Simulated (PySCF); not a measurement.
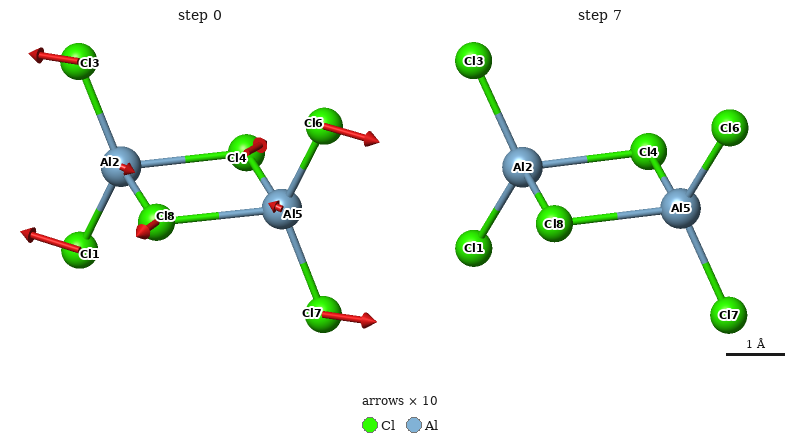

The structure of Al2Cl6 before (left) and after (right) a relaxation, at one scale. The red arrows give the displacements, magnified 10 times.

The picture is a ball-and-stick view, seen at a tilt.

The start comes from GFN2-xTB.

These are results of PBE0-D3(BJ)/def2-SVP geometry optimisation, gas phase (PySCF), not measurements. 

Question: Summarise the run.

Answer: Cl1 moves most after the best rigid fit: 0.12 Å. By element the largest moves are Cl 0.12 Å, Al 0.03 Å. Among the contacts that change: Al2–Cl3 2.027 → 2.081 Å, Al2–Cl4 2.248 → 2.276 Å. Among the angles between lasting bonds that change: Cl6–Al5–Cl7 130.6° → 123.6°, Al2–Cl8–Al5 92.6° → 89.1°, Cl4–Al5–Cl8 87.4° → 90.9°. Over 7 geometry steps the energy falls by 23.7 kJ/mol. Largest force component: 1.2 eV/Å at the start, 0.015 eV/Å at the end.

The PBE0-D3(BJ)/def2-SVP geometry optimisation behind this (8 atoms in its input) took 63 s on one thread (processor not recorded).
